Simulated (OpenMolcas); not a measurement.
Single-point calculation of C4H10Hg (part 1 of 2)

The run: single-point calculation of C4H10Hg (diethylmercury), SMILES C[CH2][Hg][CH2]C. Method and program: RI-MP2/ANO-RCC-VDZP, RHF, DKH2 (OpenMolcas 26.06).

The geometry comes from this level: GFN2-xTB.

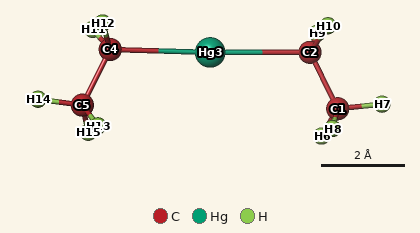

Figure 1. The structure (ball-and-stick view, seen at a tilt; atoms are numbered from 1 in the order of the input). Sticks mark near contacts. Bond lengths as drawn: C–C 1.53 Å, C–H 1.09 Å and C–Hg 2.45 Å.

The input
```
&GATEWAY
  COORD=mol.xyz
  BASIS=ANO-RCC-VDZP
  GROUP=NoSym
  RICD

&SEWARD

&SCF
  PRORBITALS=0

&MBPT2
  FROZEN=17
```

File mol.xyz
```
15

C      0.510960     2.242740     2.218210
C      1.229310     0.907920     2.044360
Hg     0.469320    -0.464340     0.162920
C     -0.251080    -1.897060    -1.688960
C     -1.392930    -1.349360    -2.539880
H     -0.556150     2.104660     2.388330
H      0.919680     2.770840     3.084660
H      0.641160     2.884570     1.347650
H      1.103730     0.303150     2.948030
H      2.299980     1.083690     1.900830
H     -0.547080    -2.855440    -1.250910
H      0.626510    -2.069830    -2.319790
H     -1.121630    -0.408480    -3.017190
H     -1.638610    -2.064290    -3.330480
H     -2.293160    -1.188770    -1.947780
```

Machine: 1 thread of Arm Neoverse V1, 24 GiB of memory available, shared host.

Launch command:
```bash
export MOLCAS_MEM=1860
pymolcas job.inp > job.log
```

Output
```
--- Start Module: gateway ---

                                              &GATEWAY

                       available to each process: 1.9 GB of memory, 1 thread

++    Symmetry information:
      ---------------------

                    Character Table for C1

                             E
                    a        1  x, y, xy, Rz, z, xz, Ry, yz, Rx, I
--

++    Basis set information:
      ----------------------

      Basis set label: C.ANO-RCC...3S2P1D.

      Electronic valence basis set:
      ------------------
      Associated Effective Charge   6.000000 au
      Associated Actual Charge      6.000000 au
      Nuclear Model: Point charge

      Shell  nPrim  nBasis  Cartesian Spherical Contaminant
         s      14       3        X
         p       9       2        X
         d       4       1                 X

      Basis set label: HG.ANO-RCC...7S6P4D2F.

      Electronic valence basis set:
      ------------------
      Associated Effective Charge  80.000000 au
      Associated Actual Charge     80.000000 au
      Nuclear Model: Point charge

      Shell  nPrim  nBasis  Cartesian Spherical Contaminant
         s      25       7        X
         p      22       6        X
         d      16       4                 X
         f      12       2                 X

      Basis set label: C.ANO-RCC...3S2P1D.

      Electronic valence basis set:
      ------------------
      Associated Effective Charge   6.000000 au
      Associated Actual Charge      6.000000 au
      Nuclear Model: Point charge

      Shell  nPrim  nBasis  Cartesian Spherical Contaminant
         s      14       3        X
         p       9       2        X
         d       4       1                 X

      Basis set label: H.ANO-RCC...2S1P.

      Electronic valence basis set:
      ------------------
      Associated Effective Charge   1.000000 au
      Associated Actual Charge      1.000000 au
      Nuclear Model: Point charge

      Shell  nPrim  nBasis  Cartesian Spherical Contaminant
         s       8       2        X
         p       4       1        X
--

++    Molecular structure info:
      -------------------------

                    ************************************************
                    **** Cartesian Coordinates / bohr, angstrom ****
                    ************************************************

     Center  Label                x              y              z                     x              y              z
        1      C1               0.965574       4.238164       4.191809              0.510960       2.242740       2.218210
        2      C2               2.323059       1.715720       3.863281              1.229310       0.907920       2.044360
        3      HG3              0.886886      -0.877475       0.307874              0.469320      -0.464340       0.162920
        4      C4              -0.474472      -3.584924      -3.191672             -0.251080      -1.897060      -1.688960
        5      C5              -2.632256      -2.549921      -4.799678             -1.392930      -1.349360      -2.539880
        6      H6              -1.050971       3.977231       4.513290             -0.556150       2.104660       2.388330
        7      H7               1.737943       5.236129       5.829163              0.919680       2.770840       3.084660
        8      H8               1.211617       5.451047       2.546689              0.641160       2.884570       1.347650
        9      H9               2.085747       0.572870       5.570969              1.103730       0.303150       2.948030
       10      H10              4.346332       2.047877       3.592048              2.299980       1.083690       1.900830
       11      H11             -1.033831      -5.396000      -2.363877             -0.547080      -2.855440      -1.250910
       12      H12              1.183932      -3.911412      -4.383768              0.626510      -2.069830      -2.319790
       13      H13             -2.119574      -0.771915      -5.701663             -1.121630      -0.408480      -3.017190
       14      H14             -3.096524      -3.900943      -6.293695             -1.638610      -2.064290      -3.330480
       15      H15             -4.333444      -2.246450      -3.680771             -2.293160      -1.188770      -1.947780

                    ***************************************
                    *    InterNuclear Distances / bohr    *
                    ***************************************

               1 C1            2 C2            3 HG3           4 C4            5 C5            6 H6
    1 C1       0.000000
    2 C2       2.883300        0.000000
    3 HG3      6.423466        4.629057        0.000000
    4 C4      10.853121        9.257179        4.629298        0.000000
    5 C5      11.826636       10.853464        6.424058        2.883218        0.000000
    6 H6       2.058614        4.113517        6.708874       10.811335       11.481965        0.000000
    7 H7       2.067223        4.074350        8.281611       12.809419       13.881407        3.330824
    8 H8       2.058650        4.113561        6.720710       10.836072       11.522151        3.340502
    9 H9       4.073236        2.068483        5.589360       10.031244       11.813624        4.748406
   10 H10      4.072664        2.068219        5.595646       10.049252       11.843205        5.805340
   11 H11     11.823357       10.031090        5.589676        2.068362        4.072867       11.625540
   12 H12     11.832320       10.048683        5.595043        2.068331        4.073074       12.098889
   13 H13     11.510857       10.835749        6.720452        4.113323        2.058573       11.315545
   14 H14     13.881337       12.809486        8.281886        4.074012        2.067098       13.529258
   15 H15     11.493796       10.812980        6.710829        4.113684        2.058662       10.800530

               7 H7            8 H8            9 H9           10 H10          11 H11          12 H12
    7 H7       0.000000
    8 H8       3.331342        0.000000
    9 H9       4.683333        5.805771        0.000000
   10 H10      4.687571        4.743499        3.346942        0.000000
   11 H11     13.705867       12.116688       10.407736       10.946712        0.000000
   12 H12     13.721821       11.648504       10.955311       10.446413        3.347004        0.000000
   13 H13     13.562336       10.856215       12.106420       11.667572        5.805325        4.744095
   14 H14     15.931787       13.571006       13.698219       13.729985        4.683307        4.687242
   15 H15     13.538448       11.348146       11.608156       12.110890        4.747770        5.805837

              13 H13          14 H14          15 H15
   13 H13      0.000000
   14 H14      3.331028        0.000000
   15 H15      3.340581        3.330870        0.000000

                    *******************************************
                    *    InterNuclear Distances / angstrom    *
                    *******************************************

               1 C1            2 C2            3 HG3           4 C4            5 C5            6 H6
    1 C1       0.000000
    2 C2       1.525777        0.000000
    3 HG3      3.399152        2.449592        0.000000
    4 C4       5.743224        4.898688        2.449719        0.000000
    5 C5       6.258386        5.743406        3.399465        1.525733        0.000000
    6 H6       1.089372        2.176780        3.550183        5.721112        6.075994        0.000000
    7 H7       1.093927        2.156053        4.382440        6.778452        7.345724        1.762596
    8 H8       1.089391        2.176803        3.556447        5.734202        6.097260        1.767718
    9 H9       2.155463        1.094594        2.957762        5.308306        6.251500        2.512748
   10 H10      2.155161        1.094454        2.961088        5.317835        6.267154        3.072054
   11 H11      6.256651        5.308224        2.957929        1.094530        2.155269        6.151971
   12 H12      6.261394        5.317534        2.960769        1.094514        2.155378        6.402456
   13 H13      6.091283        5.734031        3.556310        2.176677        1.089350        5.987928
   14 H14      7.345687        6.778488        4.382585        2.155874        1.093861        7.159375
   15 H15      6.082255        5.721983        3.551218        2.176868        1.089397        5.715395

               7 H7            8 H8            9 H9           10 H10          11 H11          12 H12
    7 H7       0.000000
    8 H8       1.762870        0.000000
    9 H9       2.478313        3.072282        0.000000
   10 H10      2.480556        2.510152        1.771125        0.000000
   11 H11      7.252832        6.411875        5.507537        5.792751        0.000000
   12 H12      7.261275        6.164123        5.797301        5.528004        1.771158        0.000000
   13 H13      7.176879        5.744862        6.406442        6.174213        3.072046        2.510467
   14 H14      8.430738        7.181467        7.248785        7.265595        2.478299        2.480382
   15 H15      7.164238        6.005180        6.142772        6.408807        2.512412        3.072317

              13 H13          14 H14          15 H15
   13 H13      0.000000
   14 H14      1.762704        0.000000
   15 H15      1.767759        1.762620        0.000000

                    **************************************
                    *    Valence Bond Angles / degree    *
                    **************************************
                          Atom centers                 Phi
                      2 C2       1 C1       6 H6       111.60
                      2 C2       1 C1       7 H7       109.67
                      2 C2       1 C1       8 H8       111.60
                      6 H6       1 C1       7 H7       107.67
                      6 H6       1 C1       8 H8       108.45
                      7 H7       1 C1       8 H8       107.69
                      1 C1       2 C2       9 H9       109.59
                      1 C1       2 C2      10 H10      109.57
                      9 H9       2 C2      10 H10      108.01
                      5 C5       4 C4      11 H11      109.58
                      5 C5       4 C4      12 H12      109.59
                     11 H11      4 C4      12 H12      108.02
                      4 C4       5 C5      13 H13      111.59
                      4 C4       5 C5      14 H14      109.67
                      4 C4       5 C5      15 H15      111.61
                     13 H13      5 C5      14 H14      107.68
                     13 H13      5 C5      15 H15      108.46
                     14 H14      5 C5      15 H15      107.67

           ***************************************************************
           *              Valence Dihedral Angles / degree               *
           ***************************************************************
                    Atom centers                       Phi1     Phi2     Theta
           6 H6       1 C1       2 C2       9 H9        111.60   109.59   -60.24
           6 H6       1 C1       2 C2      10 H10       111.60   109.57  -178.60
           7 H7       1 C1       2 C2       9 H9        109.67   109.59    58.98
           7 H7       1 C1       2 C2      10 H10       109.67   109.57   -59.37
           8 H8       1 C1       2 C2       9 H9        111.60   109.59   178.23
           8 H8       1 C1       2 C2      10 H10       111.60   109.57    59.88
          11 H11      4 C4       5 C5      13 H13       109.58   111.59  -178.26
          11 H11      4 C4       5 C5      14 H14       109.58   109.67   -59.03
          11 H11      4 C4       5 C5      15 H15       109.58   111.61    60.20
          12 H12      4 C4       5 C5      13 H13       109.59   111.59   -59.90
          12 H12      4 C4       5 C5      14 H14       109.59   109.67    59.33
          12 H12      4 C4       5 C5      15 H15       109.59   111.61   178.56
--

            Nuclear Potential Energy            580.66242817 au

--- Stop Module: gateway /rc=_RC_ALL_IS_WELL_ ---
--- Module gateway spent 39 seconds ---

--- Start Module: seward ---

                                              &SEWARD

                       available to each process: 1.9 GB of memory, 1 thread

               SEWARD will generate:
                  Multipole Moment integrals up to order  2
                  Kinetic Energy integrals
                  Nuclear Attraction integrals (point charge)
                  One-Electron Hamiltonian integrals
                  Velocity integrals
                  Relativistic Douglas-Kroll-Hess integrals:
                    - Parametrization         : EXP
                    - DKH order of Hamiltonian: 2
                    - DKH order of Properties : 0
                         - multipole moment operators
                         - electric potential operators
                         - contact operators
                  Orbital angular momentum around (  0.6931  -0.6858   0.2406 )
                  Velocity quadrupole around (  0.6931  -0.6858   0.2406 )
                  Atomic mean-field integrals
                  RI decomposed two-electron repulsion integrals stored Cholesky style
                   - acCD auxiliary basis
                   - CD Threshold:   1.00E-04

                   Integrals are discarded if absolute value <: 1.00E-14
                   Integral cutoff threshold is set to       <: 1.00E-16

            Nuclear Potential Energy            580.66242817 au

      Basis set specifications :
      Symmetry species         a
      Basis functions          165

--- Stop Module: seward /rc=_RC_ALL_IS_WELL_ ---
--- Module seward spent 16 seconds ---

--- Start Module: scf ---

                                                &SCF

                       available to each process: 1.9 GB of memory, 1 thread

++    Input section:
      --------------

      Header of the integral files:

      Cartesian coordinates in angstrom:
      -----------------------------------------------------
      No.  Label        X            Y            Z
      -----------------------------------------------------
       1   C1         0.51096000   2.24274000   2.21821000
       2   C2         1.22931000   0.90792000   2.04436000
       3   HG3        0.46932000  -0.46434000   0.16292000
       4   C4        -0.25108000  -1.89706000  -1.68896000
       5   C5        -1.39293000  -1.34936000  -2.53988000
       6   H6        -0.55615000   2.10466000   2.38833000
       7   H7         0.91968000   2.77084000   3.08466000
       8   H8         0.64116000   2.88457000   1.34765000
       9   H9         1.10373000   0.30315000   2.94803000
      10   H10        2.29998000   1.08369000   1.90083000
      11   H11       -0.54708000  -2.85544000  -1.25091000
      12   H12        0.62651000  -2.06983000  -2.31979000
      13   H13       -1.12163000  -0.40848000  -3.01719000
      14   H14       -1.63861000  -2.06429000  -3.33048000
      15   H15       -2.29316000  -1.18877000  -1.94778000
      -----------------------------------------------------
      Nuclear repulsion energy =  580.66242817
--

++    Orbital specifications:
      -----------------------

      Symmetry species               1
                                     a
      Frozen orbitals                0
      Occupied orbitals             57
      Secondary orbitals           108
      Deleted orbitals               0
      Total number of orbitals     165
      Number of basis functions    165
--

      Molecular charge                           0.000

++    Optimization specifications:
      ----------------------------
```

The OpenMolcas run behind this (15 atoms in its input) needed 76 s of wall time on one thread of Arm Neoverse V1. The machine was shared with other jobs.
